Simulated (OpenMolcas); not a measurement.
## Single-point calculation of GeHF$_{3}$ (part 1 of 4)

The run: single-point calculation of GeHF$_{3}$, SMILES [F][GeH]([F])[F]. Method and program: CASPT2/ANO-RCC-VDZP, DKH2 (OpenMolcas 26.06).

The geometry comes from this level: PBE0-D4/def2-TZVP.

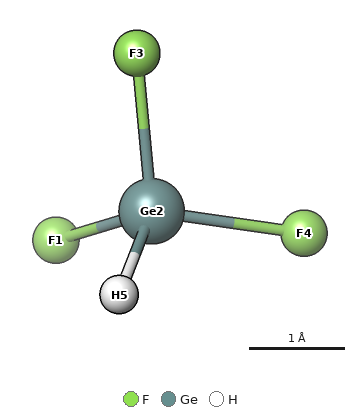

**Figure 1.** The input geometry (ball-and-stick view, seen at a tilt; atoms are numbered from 1 in the order of the input). Sticks mark near contacts. Bond lengths as drawn: F–Ge 1.71 Å and Ge–H 1.52 Å.

**The input**
```
* F3GeH CASPT2
>>> EXPORT MOLCAS_PRINT=2

&gateway
 xbas
 F.ANO-RCC-VDZP
 Ge.ANO-RCC-VDZP
 H.ANO-RCC-VDZP
 End of Basis
 zmat
 F1
 Ge2 1 1.707175
 F3 2 1.70729 1 106.38547
 F4 2 1.70727 1 106.38994 3 -113.13713
 H5 2 1.516245 1 112.4061 3 123.43123
 End of ZMAT
 ricd

&seward
 relativistic=R02E00

&rasscf
 fileorb=$CurrDir/step2.RasOrb
 spin=1
 nactel=4 0 0
 inactive=28
 ras2=4
 orblisting=Few

&caspt2
 ipea=0
 shift=0.3
```

Command:
```bash
export MOLCAS_MEM=1860
pymolcas step6.inp > step6.log
```

**Log**
```
--- Start Module: gateway ---

                                              &GATEWAY

                       available to each process: 1.9 GB of memory, 1 thread

++    Symmetry information:
      ---------------------

                    Character Table for C1

                             E
                    a        1  x, y, xy, Rz, z, xz, Ry, yz, Rx, I
--

++    Basis set information:
      ----------------------

      Basis set label: F.ANO-RCC...3S2P1D.

      Electronic valence basis set:
      ------------------
      Associated Effective Charge   9.000000 au
      Associated Actual Charge      9.000000 au
      Nuclear Model: Point charge

      Shell  nPrim  nBasis  Cartesian Spherical Contaminant
         s      14       3        X
         p       9       2        X
         d       4       1                 X

      Basis set label: GE.ANO-RCC...5S4P2D.

      Electronic valence basis set:
      ------------------
      Associated Effective Charge  32.000000 au
      Associated Actual Charge     32.000000 au
      Nuclear Model: Point charge

      Shell  nPrim  nBasis  Cartesian Spherical Contaminant
         s      20       5        X
         p      17       4        X
         d      11       2                 X

      Basis set label: F.ANO-RCC...3S2P1D.

      Electronic valence basis set:
      ------------------
      Associated Effective Charge   9.000000 au
      Associated Actual Charge      9.000000 au
      Nuclear Model: Point charge

      Shell  nPrim  nBasis  Cartesian Spherical Contaminant
         s      14       3        X
         p       9       2        X
         d       4       1                 X

      Basis set label: H.ANO-RCC...2S1P.

      Electronic valence basis set:
      ------------------
      Associated Effective Charge   1.000000 au
      Associated Actual Charge      1.000000 au
      Nuclear Model: Point charge

      Shell  nPrim  nBasis  Cartesian Spherical Contaminant
         s       8       2        X
         p       4       1        X
--

++    Molecular structure info:
      -------------------------

                    ************************************************
                    **** Cartesian Coordinates / bohr, angstrom ****
                    ************************************************

     Center  Label                x              y              z                     x              y              z
        1      F1               0.000000       0.000000       0.000000              0.000000       0.000000       0.000000
        2      GE2              0.000000       0.000000       3.226093              0.000000       0.000000       1.707175
        3      F3               3.095276       0.000000       4.136229              1.637949       0.000000       2.188798
        4      F4              -1.216194      -2.846215       4.136460             -0.643582      -1.506152       2.188921
        5      H5              -1.459414       2.210695       4.318252             -0.772289       1.169850       2.285120

                    ***************************************
                    *    InterNuclear Distances / bohr    *
                    ***************************************

               1 F1            2 GE2           3 F3            4 F4            5 H5
    1 F1       0.000000
    2 GE2      3.226093        0.000000
    3 F3       5.166152        3.226311        0.000000
    4 F4       5.166272        3.226273        5.166209        0.000000
    5 H5       5.066000        2.865288        5.066114        5.066019        0.000000

                    *******************************************
                    *    InterNuclear Distances / angstrom    *
                    *******************************************

               1 F1            2 GE2           3 F3            4 F4            5 H5
    1 F1       0.000000
    2 GE2      1.707175        0.000000
    3 F3       2.733810        1.707290        0.000000
    4 F4       2.733874        1.707270        2.733840        0.000000
    5 H5       2.680812        1.516245        2.680872        2.680822        0.000000
--

            Nuclear Potential Energy            331.33938368 au

--- Stop Module: gateway /rc=_RC_ALL_IS_WELL_ ---
--- Module gateway spent 2 seconds ---

--- Start Module: seward ---

                                              &SEWARD

                       available to each process: 1.9 GB of memory, 1 thread

               SEWARD will generate:
                  Multipole Moment integrals up to order  2
                  Kinetic Energy integrals
                  Nuclear Attraction integrals (point charge)
                  One-Electron Hamiltonian integrals
                  Velocity integrals
                  Relativistic Douglas-Kroll-Hess integrals:
                    - Parametrization         : EXP
                    - DKH order of Hamiltonian: 2
                    - DKH order of Properties : 0
                         - multipole moment operators
                         - electric potential operators
                         - contact operators
                  Orbital angular momentum around (  0.2595  -0.3930   3.0320 )
                  Velocity quadrupole around (  0.2595  -0.3930   3.0320 )
                  Atomic mean-field integrals
                  RI decomposed two-electron repulsion integrals stored Cholesky style
                   - acCD auxiliary basis
                   - CD Threshold:   1.00E-04

                   Integrals are discarded if absolute value <: 1.00E-14
                   Integral cutoff threshold is set to       <: 1.00E-16

            Nuclear Potential Energy            331.33938368 au

      Basis set specifications :
      Symmetry species         a
      Basis functions           74

--- Stop Module: seward /rc=_RC_ALL_IS_WELL_ ---
--- Module seward spent 2 seconds ---

--- Start Module: rasscf ---

                                              &RASSCF

                       available to each process: 1.9 GB of memory, 1 thread

      Header of the ONEINT file:
      --------------------------

      OrdInt status: non-squared

      Cartesian coordinates in angstrom:
      -----------------------------------------------------
      No.  Label        X            Y            Z
      -----------------------------------------------------
       1   F1         0.00000000   0.00000000   0.00000000
       2   GE2        0.00000000   0.00000000   1.70717500
       3   F3         1.63794935   0.00000000   2.18879838
       4   F4        -0.64358223  -1.50615205   2.18892053
       5   H5        -0.77228888   1.16984957   2.28512030
      -----------------------------------------------------
      Nuclear repulsion energy =  331.33938368

++    Wave function specifications:
      -----------------------------

      Number of closed shell electrons          56
      Number of electrons in active shells       4
      Max number of holes in RAS1 space          0
      Max nr of electrons in RAS3 space          0
      Number of inactive orbitals               28
      Number of active orbitals                  4
      Number of secondary orbitals              42
      Spin quantum number                      0.0
      State symmetry                             1
--

++    Orbital specifications:
      -----------------------

      Symmetry species                           1
                                                 a
      Frozen orbitals                            0
      Inactive orbitals                         28
      Active orbitals                            4
      RAS1 orbitals                              0
      RAS2 orbitals                              4
      RAS3 orbitals                              0
      Secondary orbitals                        42
      Deleted orbitals                           0
      Number of basis functions                 74
--

++    CI expansion specifications:
      ----------------------------

      Number of CSFs                            20
      Number of spin combinations               21
      Number of determinants                    36
      Number of root(s) required                 1
      Root chosen for geometry opt.              1
      CI root used                               1

      highest root included in the CI            1
      max. size of the explicit Hamiltonian     20
--

++    Optimization specifications:
      ----------------------------

      RASSCF algorithm: LK RI/DF
      Maximum number of macro iterations       200
      Maximum number of SX iterations          100
      Threshold for RASSCF energy            1.000E-08
      Threshold for max MO rotation          1.000E-01
      Threshold for max BLB element          1.000E-04
      Level shift parameter                  5.000E-01
      Make Quasi-Newton update
--

      The MO-coefficients are taken from the file:
      step2.RasOrb
      Title: RASSCF average (pseudo-natural) orbitals

      Total molecular charge    0.00

      ************************************************************************************************************************
      *                                            Wave function control section                                             *
      ************************************************************************************************************************

                                         RASSCF iterations: Energy and convergence statistics
                                         ----------------------------------------------------

          iter iter root      energy       change     param      element    value   shift minimum  type update hh:mm:ss
 Nr of preliminary CI iterations:   1
      Total energies have been shifted. Add                -2000.00 au
        1   1    4    1  -396.41386435    0.00E+00   1.85E-05   28  38 1  2.11E-06   0.00   0.00    SX    NO    0:00:00
        2   1    4    1  -396.41386435   -2.06E-10   1.26E-05   30  35 1 -1.14E-06   0.00   0.00    SX    NO    0:00:00
        3   1    3    1  -396.41386435   -7.00E-11   8.75E-06   27  45 1 -6.31E-07   0.00   0.00    SX    NO    0:00:00
        4   1    3    1  -396.41386435   -3.37E-11   6.12E-06   30  35 1 -4.47E-07   0.00   0.00    SX    NO    0:00:00
      Convergence after  4 iterations
        5   1    3    1  -396.41386435   -1.86E-11   6.12E-06   30  35 1 -2.76E-07   0.00   0.00    SX    NO    0:00:00

      ************************************************************************************************************************
                                                      Wave function printout:
                       occupation of active orbitals, and spin coupling of open shells (u,d: Spin up or down)
      ************************************************************************************************************************

      Note: transformation to natural orbitals
      has been made, which may change the order of the CSFs.

      printout of CI-coefficients larger than  0.05 for root  1
      energy=   -2396.413864
      conf/sym  1111     Coeff  Weight
             1  2200  -0.98896 0.97804
             6  2020   0.08183 0.00670
            10  udud   0.08787 0.00772
            12  0220   0.05518 0.00305

      Natural orbitals and occupation numbers for root  1
      sym 1:   1.981859   1.974011   0.028900   0.015230

      ************************************************************************************************************************
      *                                                    Final results                                                     *
      ************************************************************************************************************************

++    Final optimization conditions:
      ------------------------------

      Average CI energy                           -2396.41386435
      RASSCF energy for state  1                  -2396.41386435
      Super-CI energy                                -0.00000000
      RASSCF energy change                           -0.00000000
      Max change in MO coefficients              -7.481E-06
      Max non-diagonal density matrix element     6.117E-06
      Maximum BLB matrix element                 -2.764E-07
      (orbital pair  30,  35 in symmetry   1)
      Norm of electronic gradient            1.669E-06
--

      Final state energy(ies):
      ------------------------

::    RASSCF root number  1 Total energy:  -2396.41386435

++    Molecular orbitals:
      -------------------

      Pseudonatural active orbitals and approximate occupation numbers

      Molecular orbitals for symmetry species 1: a

      Orbital                 1         2         3         4         5         6         7         8         9        10
      Energy          -410.9086  -53.5516  -46.6492  -46.6492  -46.6484  -26.3308  -26.3184  -26.3184   -7.5437   -5.3555
      Occ. No.           2.0000    2.0000    2.0000    2.0000    2.0000    2.0000    2.0000    2.0000    2.0000    2.0000
```

Cost: the OpenMolcas run behind this (5 atoms in its input) took 7.5 s of wall time on one thread of Intel Xeon Platinum 8375C (Ice Lake). The host was shared with other jobs, which can slow a run.
